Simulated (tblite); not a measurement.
**Geometry relaxation of C4H15NSi3 (part 1 of 4)**

C4H15NSi3, computed with GFN2-xTB geometry optimisation, gas phase (tblite 0.8.0).

It belongs to a series of runs on one base structure; here: H on Si replaced by NMe2.

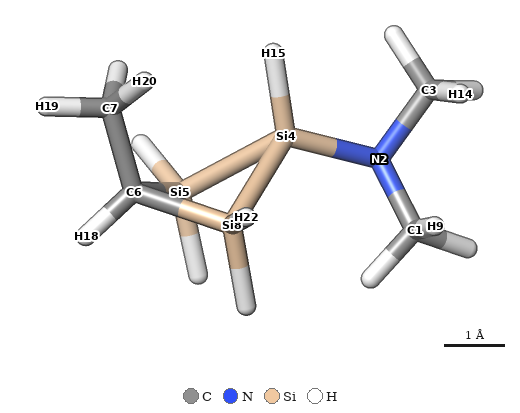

Fig. 1: The structure as given in the input (stick view, seen at a tilt; atoms are numbered from 1 in the order of the input). Bond lengths as drawn: C–C 1.50 Å, C–H 1.10 to 1.12 Å, C–N 1.43 to 1.45 Å, C–Si 1.86 to 1.88 Å, H–Si 1.45 to 1.47 Å, N–Si 1.77 Å and Si–Si 2.20 to 2.25 Å.

Input file
```
{"job": {"kind": "relax", "xc": "GFN2-xTB", "basis": "xTB"}, "charge": 0, "multiplicity": 1}
C     -2.435800    -0.448200    -0.912600
N     -1.926400    -0.388000     0.417000
C     -2.721200     0.432400     1.306900
Si    -0.246500     0.164900     0.536700
Si     1.291600    -1.464800     0.344900
C      2.397400    -0.138600    -0.396800
C      2.865200     0.780800     0.697400
Si     0.891400     0.415400    -1.331000
H     -2.555600     0.544600    -1.386900
H     -1.731400    -1.039900    -1.522600
H     -3.423300    -0.949000    -0.970900
H     -2.151300     0.684700     2.211100
H     -3.614300    -0.152600     1.631500
H     -3.044100     1.327100     0.733700
H      0.053900     1.144800     1.588500
H      1.749400    -2.050100     1.595800
H      0.918000    -2.387500    -0.723100
H      3.200300    -0.544800    -1.036600
H      3.970600     0.848000     0.675700
H      2.465700     1.804400     0.639000
H      2.565600     0.343300     1.673300
H      0.933900     1.740300    -1.920300
H      0.542000    -0.640300    -2.294600
```

The first line tells a small driver script what to run in tblite; the rest is the geometry in Å.

Hardware: 1 CPU thread, shared host.

Command:
```bash
OMP_NUM_THREADS=1 python <driver script> task.json out
```

Log
```
step      E/eV     max force
  0    -659.17190    3.229
  1    -659.46912    1.202
  2    -659.59870    1.238
  3    -659.81128    0.813
  4    -659.90863    0.781
  5    -659.99350    0.582
  6    -660.06137    0.592
  7    -660.13012    0.675
  8    -660.19389    0.643
  9    -660.25315    0.446
 10    -660.28809    0.379
 11    -660.30923    0.347
 12    -660.33320    0.383
 13    -660.35528    0.343
 14    -660.37151    0.328
 15    -660.38556    0.318
 16    -660.40133    0.361
 17    -660.41838    0.310
 18    -660.43560    0.264
 19    -660.44943    0.201
 20    -660.45938    0.236
 21    -660.46885    0.250
 22    -660.48043    0.229
 23    -660.49213    0.208
 24    -660.50075    0.178
 25    -660.50648    0.170
 26    -660.51097    0.170
 27    -660.51518    0.129
 28    -660.51938    0.124
 29    -660.52332    0.141
 30    -660.52751    0.207
 31    -660.53284    0.210
 32    -660.53963    0.190
 33    -660.54694    0.209
 34    -660.55378    0.172
 35    -660.56021    0.226
 36    -660.56697    0.225
 37    -660.57484    0.235
 38    -660.58311    0.211
 39    -660.59011    0.186
 40    -660.59554    0.159
 41    -660.60007    0.147
 42    -660.60386    0.142
 43    -660.60697    0.118
 44    -660.60970    0.131
 45    -660.61256    0.121
 46    -660.61583    0.148
 47    -660.61959    0.195
 48    -660.62345    0.161
 49    -660.62773    0.138
 50    -660.63069    0.149
 51    -660.63531    0.159
 52    -660.63959    0.190
 53    -660.64411    0.174
 54    -660.64770    0.125
 55    -660.65058    0.138
 56    -660.65305    0.108
 57    -660.65563    0.110
 58    -660.65776    0.102
 59    -660.66024    0.104
 60    -660.66316    0.124
 61    -660.66683    0.128
 62    -660.67123    0.163
 63    -660.67609    0.168
 64    -660.68126    0.157
 65    -660.68595    0.199
 66    -660.68504    0.317
 67    -660.69448    0.164
 68    -660.69898    0.123
 69    -660.70776    0.180
 70    -660.71596    0.208
 71    -660.72791    0.276
 72    -660.73617    0.471
 73    -660.75171    0.376
 74    -660.76297    0.190
 75    -660.77410    0.212
 76    -660.78831    0.379
 77    -660.79781    0.176
 78    -660.80495    0.189
 79    -660.81301    0.157
 80    -660.81667    0.152
 81    -660.82336    0.153
 82    -660.82632    0.182
 83    -660.82836    0.095
 84    -660.83000    0.089
 85    -660.83154    0.098
 86    -660.83268    0.086
 87    -660.83374    0.060
 88    -660.83472    0.060
 89    -660.83559    0.051
 90    -660.83629    0.057
 91    -660.83693    0.050
 92    -660.83760    0.055
 93    -660.83827    0.059
 94    -660.83888    0.053
 95    -660.83947    0.053
 96    -660.84005    0.055
 97    -660.84059    0.055
 98    -660.84100    0.035
 99    -660.84131    0.040
100    -660.84165    0.044
101    -660.84207    0.049
102    -660.84245    0.045
103    -660.84275    0.033
104    -660.84297    0.033
105    -660.84317    0.034
106    -660.84334    0.026
107    -660.84347    0.020
108    -660.84358    0.020
109    -660.84368    0.023
110    -660.84381    0.026
111    -660.84395    0.031
112    -660.84408    0.029
113    -660.84420    0.024
114    -660.84431    0.019
115    -660.84442    0.021
116    -660.84449    0.022
117    -660.84455    0.021
118    -660.84462    0.020
119    -660.84470    0.018
120    -660.84480    0.020
121    -660.84489    0.021
122    -660.84497    0.022
123    -660.84505    0.024
124    -660.84513    0.020
125    -660.84521    0.015
126    -660.84528    0.020
127    -660.84534    0.022
128    -660.84541    0.021
129    -660.84548    0.015
130    -660.84554    0.015
131    -660.84561    0.018
132    -660.84570    0.024
133    -660.84586    0.032
134    -660.84614    0.039
135    -660.84657    0.045
136    -660.84711    0.051
137    -660.84767    0.054
138    -660.84828    0.061
139    -660.84892    0.059
140    -660.84950    0.046
141    -660.84995    0.038
142    -660.85027    0.032
143    -660.85055    0.040
144    -660.85083    0.038
145    -660.85112    0.039
146    -660.85142    0.052
147    -660.85169    0.038
148    -660.85195    0.033
149    -660.85220    0.039
150    -660.85245    0.036
151    -660.85276    0.040
152    -660.85313    0.044
153    -660.85356    0.046
154    -660.85398    0.050
155    -660.85433    0.061
156    -660.85472    0.051
157    -660.85510    0.043
158    -660.85550    0.034
159    -660.85566    0.029
160    -660.85579    0.022
161    -660.85587    0.025
162    -660.85595    0.021
163    -660.85602    0.020
164    -660.85611    0.019
165    -660.85619    0.021
166    -660.85628    0.021
167    -660.85639    0.025
168    -660.85654    0.026
169    -660.85671    0.033
170    -660.85688    0.032
171    -660.85701    0.020
172    -660.85711    0.020
173    -660.85718    0.017
174    -660.85725    0.020
175    -660.85731    0.017
176    -660.85737    0.022
177    -660.85744    0.022
178    -660.85753    0.022
179    -660.85763    0.020
180    -660.85774    0.020
181    -660.85784    0.018
182    -660.85792    0.021
183    -660.85799    0.018
184    -660.85804    0.014
185    -660.85808    0.009
```

Trajectory as extended XYZ (Å, eV, eV/Å), 36 of the 186 frames kept, from step=0 to step=185
```
23
Properties=species:S:1:pos:R:3:forces:R:3 step=0 energy=-659.17190
C    -2.4358   -0.4482   -0.9126   -0.3570  -0.4390  -0.8600
N    -1.9264   -0.3880    0.4170    1.0360   0.8450   0.8830
C    -2.7212    0.4324    1.3069   -0.8880  -0.4680  -0.1740
Si   -0.2465    0.1649    0.5367   -1.8920  -0.3230   1.2580
Si    1.2916   -1.4648    0.3449    0.0740  -1.9930   1.3930
C     2.3974   -0.1386   -0.3968    0.7140  -0.9390  -0.7410
C     2.8652    0.7808    0.6974    0.8860   0.2070   0.6890
Si    0.8914    0.4154   -1.3310   -0.1280   1.8990  -2.6080
H    -2.5556    0.5446   -1.3869    0.0500  -0.1460   0.1070
H    -1.7314   -1.0399   -1.5226   -0.3920   0.2460   0.1910
H    -3.4233   -0.9490   -0.9709    0.3890   0.1510   0.2880
H    -2.1513    0.6847    2.2111   -0.3370   0.0470  -0.4820
H    -3.6143   -0.1526    1.6315    0.3240   0.4840  -0.2410
H    -3.0441    1.3271    0.7337   -0.0190  -0.1500   0.7310
H     0.0539    1.1448    1.5885   -0.2850   0.0530   0.0130
H     1.7494   -2.0501    1.5958    0.3870  -0.3340  -0.0040
H     0.9180   -2.3875   -0.7231    0.1970  -0.4100   0.1520
H     3.2003   -0.5448   -1.0366   -0.0710   0.4420   0.3970
H     3.9706    0.8480    0.6757   -0.5490   0.0770   0.1710
H     2.4657    1.8044    0.6390    0.1320  -0.3970  -0.0570
H     2.5656    0.3433    1.6733    0.3750   0.5680  -0.3600
H     0.9339    1.7403   -1.9203    0.2420   0.2520  -0.4880
H     0.5420   -0.6403   -2.2946    0.1120   0.3290  -0.2570
23
Properties=species:S:1:pos:R:3:forces:R:3 step=5 energy=-659.99350
C    -2.4400   -0.4547   -0.9110   -0.0750  -0.0010  -0.0710
N    -1.9221   -0.3220    0.4246    0.0880  -0.0100   0.1040
C    -2.7818    0.4189    1.2956   -0.0520   0.2030   0.0980
Si   -0.2500    0.1045    0.5590    0.0600   0.2400  -0.2760
Si    1.2788   -1.6010    0.4514    0.4260   0.2570  -0.1580
C     2.3576   -0.2092   -0.4110    0.1500   0.2180   0.0940
C     2.8924    0.7513    0.6792   -0.0440   0.0900   0.1840
Si    0.8784    0.5585   -1.4416    0.2520  -0.0460   0.4880
H    -2.5550    0.5269   -1.3821   -0.1240   0.0780  -0.1270
H    -1.7575   -1.0374   -1.5215    0.0350  -0.0840   0.0480
H    -3.4082   -0.9529   -0.9106   -0.1030  -0.0430   0.1290
H    -2.2142    0.6947    2.1703   -0.0210  -0.0590   0.3920
H    -3.6587   -0.1426    1.6093   -0.1320  -0.1460  -0.1240
H    -3.0916    1.3520    0.8294   -0.3300   0.2180  -0.1440
H    -0.0142    1.1512    1.5950   -0.2140  -0.2190  -0.1220
H     1.8607   -2.1678    1.6693    0.1380  -0.2080  -0.1810
H     0.9567   -2.4881   -0.6794    0.1310  -0.3180   0.3440
H     3.2298   -0.5095   -1.0071   -0.3330  -0.1790   0.0390
H     3.9779    0.8618    0.6946   -0.0650  -0.1790  -0.2840
H     2.4833    1.7571    0.6139   -0.0410   0.0620  -0.2540
H     2.6187    0.4097    1.6749   -0.0040  -0.1350   0.0970
H     0.9940    1.8877   -2.0744    0.1730  -0.2920  -0.1160
H     0.5602   -0.5622   -2.3720    0.0840   0.5540  -0.1590
23
Properties=species:S:1:pos:R:3:forces:R:3 step=11 energy=-660.30923
C    -2.4655   -0.4495   -0.8947   -0.0940   0.0370   0.0550
N    -1.9395   -0.2381    0.4300    0.0230   0.0260  -0.1250
C    -2.8341    0.4592    1.3117    0.0010  -0.0410  -0.0610
Si   -0.2533    0.1017    0.5104    0.1350  -0.0480   0.0650
Si    1.3557   -1.6131    0.4783   -0.3200   0.1320  -0.0300
C     2.3651   -0.2034   -0.3841   -0.0300  -0.0910  -0.1320
C     2.9038    0.7588    0.6931    0.0070  -0.1100  -0.2490
Si    0.9446    0.6401   -1.4138   -0.0750  -0.2220   0.2390
H    -2.6028    0.5078   -1.4125   -0.1350  -0.0240  -0.0890
H    -1.7792   -1.0530   -1.4864   -0.0230  -0.0090   0.1300
H    -3.4237   -0.9621   -0.8381   -0.1340  -0.0540  -0.0090
H    -2.3047    0.6813    2.2338   -0.1060   0.0460   0.0120
H    -3.6961   -0.1607    1.5458   -0.1640  -0.1510   0.0210
H    -3.2010    1.3911    0.8691    0.0080   0.0890   0.0090
H    -0.1222    1.1023    1.5825    0.0150   0.0330   0.1290
H     1.9770   -2.2905    1.6279    0.0770   0.1270  -0.1020
H     1.0434   -2.6499   -0.5190    0.1050  -0.0650   0.0590
H     3.1889   -0.5536   -1.0021    0.1360  -0.0190  -0.0160
H     3.9829    0.8222    0.6254    0.1700   0.0910   0.0750
H     2.4920    1.7556    0.5459    0.1190   0.0530   0.1810
H     2.6500    0.4254    1.7012    0.0340   0.1210  -0.0910
H     1.1078    1.8760   -2.1796    0.2610   0.1770   0.1220
H     0.6062   -0.3206   -2.4686   -0.0080  -0.0960  -0.1950
23
Properties=species:S:1:pos:R:3:forces:R:3 step=16 energy=-660.40133
C    -2.5080   -0.4456   -0.8880    0.0150  -0.0480   0.0140
N    -1.9549   -0.1849    0.4153   -0.1210   0.0810   0.0510
C    -2.8739    0.4635    1.3114   -0.0810   0.0070  -0.0040
Si   -0.2586    0.1124    0.5269   -0.1940   0.0440  -0.1200
Si    1.3252   -1.5982    0.4763    0.2220  -0.1750   0.0180
C     2.3769   -0.2220   -0.4028    0.0160   0.0470   0.0240
C     2.9321    0.7544    0.6561    0.0780   0.0440   0.1030
Si    0.9548    0.6249   -1.4016    0.0640   0.1350  -0.3290
H    -2.6725    0.4855   -1.4526   -0.0430  -0.1150   0.0370
H    -1.8009   -1.0643   -1.4372   -0.1070  -0.0050  -0.0810
H    -3.4629   -0.9762   -0.8114    0.0910   0.0320   0.0550
H    -2.3762    0.6817    2.2561   -0.0680  -0.0520  -0.0930
H    -3.7288   -0.1958    1.5127    0.0710   0.1420  -0.0590
H    -3.2388    1.4109    0.8864   -0.0850  -0.1210   0.0800
H    -0.1505    1.0885    1.6234    0.0350   0.0170   0.1150
H     2.0358   -2.2699    1.5709    0.0480   0.1460   0.1520
H     1.1025   -2.7249   -0.4449   -0.0700   0.0470  -0.0940
H     3.2061   -0.5871   -1.0102   -0.0540  -0.0140   0.0130
H     4.0170    0.8269    0.6118    0.0020  -0.0490  -0.0620
H     2.5383    1.7668    0.5600    0.0300  -0.0060  -0.2050
H     2.6739    0.4511    1.6704    0.0560  -0.1380   0.0290
H     1.2374    1.8830   -2.1259    0.1090  -0.0010   0.2670
H     0.6213   -0.2539   -2.5470   -0.0140  -0.0220   0.0890
23
Properties=species:S:1:pos:R:3:forces:R:3 step=21 energy=-660.46885
C    -2.5459   -0.4540   -0.8773   -0.0370  -0.0280  -0.0400
N    -1.9870   -0.1247    0.4044    0.0880   0.0130  -0.0560
C    -2.9282    0.4731    1.3071    0.0090   0.0220  -0.0070
Si   -0.2824    0.1398    0.5030    0.1880  -0.0780   0.0340
Si    1.3523   -1.6092    0.4752   -0.0990   0.1350   0.0460
C     2.3853   -0.2250   -0.4122    0.0200  -0.0890   0.0230
C     2.9696    0.7512    0.6368   -0.0100  -0.0680  -0.0810
Si    0.9858    0.6337   -1.4335    0.0140  -0.0080   0.2460
H    -2.7495    0.4392   -1.4805   -0.0150   0.0590  -0.0110
H    -1.8493   -1.0824   -1.4242    0.0180  -0.0430  -0.0420
H    -3.4858   -0.9933   -0.7631   -0.0760  -0.1030   0.0770
H    -2.4519    0.6682    2.2618    0.0490  -0.0060   0.0490
H    -3.7692   -0.2016    1.4723   -0.0850  -0.0690   0.0080
H    -3.3180    1.4184    0.9179   -0.0850   0.0840  -0.0500
H    -0.1678    1.0615    1.6752   -0.0100  -0.1560  -0.1950
H     2.1110   -2.2058    1.5882   -0.0420   0.1010   0.0590
H     1.1318   -2.7738   -0.4142   -0.0050   0.1650   0.0140
H     3.2042   -0.6177   -1.0138    0.0120   0.0160  -0.0610
H     4.0554    0.8112    0.5778   -0.0230  -0.0900  -0.0580
H     2.5911    1.7674    0.5074    0.0050  -0.0920   0.0120
H     2.7179    0.4368    1.6514    0.0360   0.0810  -0.0550
H     1.3968    1.9212   -2.0048    0.0130   0.0720   0.0170
H     0.6291   -0.2071   -2.5988    0.0360   0.0810   0.0720
23
Properties=species:S:1:pos:R:3:forces:R:3 step=26 energy=-660.51097
C    -2.5745   -0.4681   -0.8782   -0.0110   0.0150   0.0120
N    -1.9943   -0.0815    0.3816   -0.0870  -0.0450  -0.0220
C    -2.9541    0.4812    1.2977    0.0250  -0.0350  -0.0350
Si   -0.2801    0.1206    0.4880   -0.1640  -0.0380  -0.0200
Si    1.3513   -1.5879    0.4959    0.0210  -0.0330   0.0150
C     2.3981   -0.2486   -0.4169   -0.0240   0.0420  -0.0510
C     2.9956    0.7306    0.6102    0.0560  -0.0110  -0.0020
Si    1.0110    0.6521   -1.4026   -0.0210   0.0610  -0.0010
H    -2.8012    0.4144   -1.4928   -0.0790  -0.0790  -0.0140
H    -1.8814   -1.1006   -1.4313   -0.0240   0.0330   0.0430
H    -3.5027   -1.0257   -0.7149    0.0590   0.0210  -0.0210
H    -2.4834    0.6575    2.2624    0.0050   0.0450  -0.0740
H    -3.7915   -0.2107    1.4471    0.0960  -0.0340  -0.0180
H    -3.3773    1.4251    0.9256    0.0920  -0.0340   0.0040
H    -0.1715    1.0076    1.6577    0.0190   0.0700   0.0800
H     2.1276   -2.1224    1.6220   -0.0560  -0.0110   0.0920
H     1.1387   -2.7363   -0.3999   -0.0170  -0.0220   0.0050
H     3.2051   -0.6358   -1.0381   -0.0220  -0.0620  -0.0060
H     4.0776    0.7700    0.5348    0.0980  -0.0080  -0.0180
H     2.6213    1.7447    0.4718    0.0480   0.0150  -0.0010
H     2.7527    0.4434    1.6320    0.0170   0.0000   0.0350
H     1.4822    1.9495   -1.9094   -0.0550   0.0170  -0.0060
H     0.6462   -0.1523   -2.5868    0.0260   0.0930   0.0040
23
Properties=species:S:1:pos:R:3:forces:R:3 step=32 energy=-660.53963
C    -2.6170   -0.4841   -0.8806    0.0130  -0.0800  -0.0820
N    -2.0181   -0.0584    0.3489    0.0530   0.0210   0.0470
C    -2.9699    0.4766    1.2772   -0.0390   0.0530   0.0750
Si   -0.3074    0.1023    0.4857    0.1030   0.0920   0.0180
Si    1.3551   -1.5777    0.5208    0.0160  -0.0460   0.0460
C     2.4003   -0.2524   -0.4213   -0.0010  -0.0740   0.1050
C     3.0547    0.7122    0.5867    0.0270   0.0060  -0.0060
Si    1.0178    0.7022   -1.3625   -0.0050   0.0350  -0.1060
H    -2.8996    0.3588   -1.5207   -0.0210   0.0890  -0.0010
H    -1.9135   -1.1041   -1.4228    0.0710  -0.0950  -0.1480
H    -3.5182   -1.0670   -0.6836   -0.0540  -0.0940   0.0190
H    -2.5018    0.6688    2.2357    0.1010  -0.0350   0.0740
H    -3.7822   -0.2418    1.4226   -0.0400   0.0340   0.0490
H    -3.3989    1.4209    0.9244   -0.0820   0.0020  -0.0950
H    -0.1829    0.9840    1.6668   -0.0460   0.0170   0.0020
H     2.1050   -2.0679    1.6976   -0.1320   0.0180  -0.0990
H     1.1454   -2.7383   -0.3627    0.0200  -0.0220   0.0660
H     3.1739   -0.6835   -1.0601   -0.0560   0.0720   0.0190
H     4.1392    0.7231    0.4868   -0.0490  -0.0240   0.0270
H     2.6972    1.7319    0.4374    0.1280   0.0130   0.0350
H     2.8125    0.4490    1.6186    0.0980  -0.0010  -0.0710
H     1.5265    1.9991   -1.8425   -0.0750   0.0180   0.0640
H     0.6772   -0.0268   -2.5966   -0.0290   0.0020  -0.0380
```

The GFN2-xTB geometry optimisation behind this (23 atoms in its input) needed 3.8 s of wall time on one thread of Arm Neoverse N1, with a peak memory of 0.18 GiB. The machine was shared, so the time is rough.
